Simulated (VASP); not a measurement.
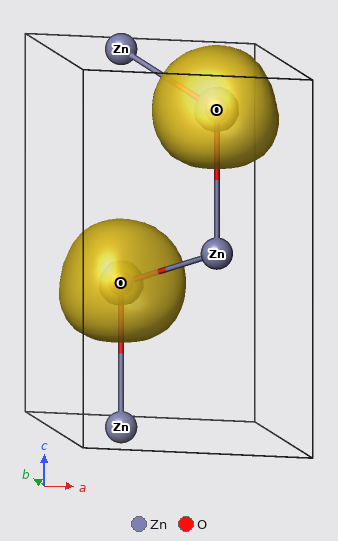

Figure 1: ZnO. Isosurface of the electron localisation function at 0.65 (yellow), seen slightly off an axis. Only the valence region is drawn (cores and ρ < 0.01 e/Å³ removed). Sticks mark near contacts.

Space group P6₃mc; a generated structure, not necessarily the stable one.

Theory: Kohn-Sham DFT of a periodic cell, PBEsol, VASP PAW PBE potentials, recommended in VASP.

Core electrons are frozen (PAW), and the valence fields are smoothed inside the atomic spheres.

Q: Identify the bonds, lone pairs and shells in this picture.

A: The ELF exceeds this value in two regions wrapped around O (the valence shell of each), counted in one cell of 4 atoms. Regions shared between cells count once. Profiles from the grid: Zn–O (1.98 Å): the ELF peaks at about 0.85 in the valence shell of O, 0.6 Å from its nucleus, and is about 0.30 at the midpoint (no localised pair shows between them).

Q: Does the calculation give a band gap?

A: It is gapped, with a Kohn–Sham gap of 0.68 eV on the k-point mesh, an upper bound to the gap of this method.

The PBEsol single point behind this (4 atoms in its input) needed 15 s of wall time on one MPI rank of Intel Xeon Platinum 8488C (Sapphire Rapids). The command was `mpirun -np 1 vasp_std > vasp.out`. The host was shared with other jobs.
